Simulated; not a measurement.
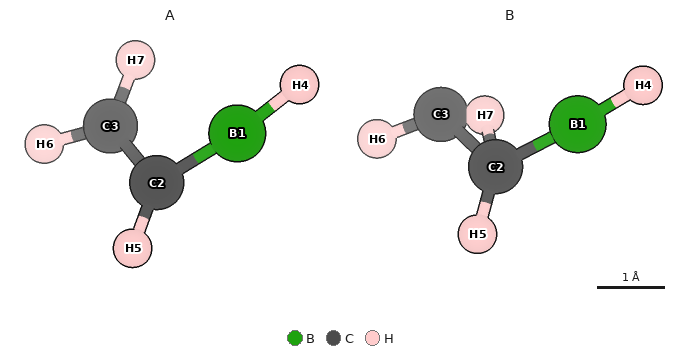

Two geometries of C₂H₄B (charge +1), drawn at one scale. One is the start of a relaxation, the other its converged end. Style: ball-and-stick. Shown at a tilt.

Method: RKS PBE-D4/def2-SVP. Set-up: force threshold 0.03 eV/Å; at most 250 steps.

**Which geometry has the lower energy?**

Structure A is the relaxed one. The largest move after the best rigid fit is that of H7, 0.90 Å. Largest moves by element: H 0.90 Å, C 0.28 Å, B 0.14 Å. Some distances before and after: C2–H7 1.060 → 2.195 Å, B1–H7 1.771 → 2.363 Å, C3–H7 0.659 → 1.109 Å, B1–H4 1.175 → 1.198 Å. Bonds break: C2–H7 (1.06 → 2.20 Å). Bond angles that change, for instance: C2–C3–H7 49.8° → 123.6°, H6–C3–H7 153.8° → 114.9°, B1–C2–C3 113.8° → 102.8°. After 12 geometry steps the energy has fallen by 14.687 eV. Largest force component: 57 eV/Å at the start, 0.013 eV/Å at the end. The run took 10 s on 2 threads of Arm Neoverse V1 (shared host).
